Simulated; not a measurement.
System: CsGdS₂, space group R-3m, 4 atoms in the cell, NaFeO2 type.

```yaml
crystal:
  lattice:
    - [2.10705, 1.21651, 7.64941]
    - [-2.10705, 1.21651, 7.64941]
    - [0.00000, -2.43302, 7.64941]
  atoms:
    - { symbol: Cs, position: [0.50000, 0.50000, 0.50000] }
    - { symbol: Gd, position: [0.00000, 0.00000, 0.00000] }
    - { symbol: S, position: [0.26670, 0.26670, 0.26670] }
    - { symbol: S, position: [0.73330, 0.73330, 0.73330] }
```

Method: DFT PBEsol+U, spin-orbit coupling, plane waves, PAW, Ueff = 1 eV on Gd f, 5×5×5 k mesh, Gaussian smearing of 0.05 eV.

How will the Gd f shell be filled?

Counting eigenvalues over 0.6 as filled, Gd has 7 filled f states (f⁷); the eigenvalues sum to 7.1. The small eigenvalues come from mixing with neighbours' orbitals.

The run is magnetic, with a net spin moment of 6.9 μB a cell, so time reversal doesn't pair the spinor levels. Start of the run: spin-orbit coupling, direction held. Such runs often end in metastable states, so this need not be the lowest one. The atoms aren't at rest in this cell (largest force 1.0 eV/Å), so the relaxed material can differ. Moments were held by a constraint, so this isn't a free state.

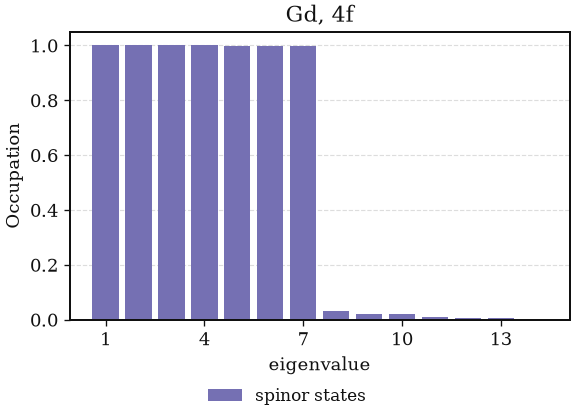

Eigenvalues of the local occupation matrix of the f shell (Löwdin-orthogonalised atomic projectors).

The run behind this (4 atoms in its input) needed 1.9 min (wall time) on 4 threads of Arm Neoverse V1, with a peak memory of 1.8 GiB. Launch command: `dft run input.yaml --threads 4 --pin off --max-ram 6144MiB --backend cpu --events-out ev --progress --plain --runs-dir out`. The host was shared, and the program was a development build.
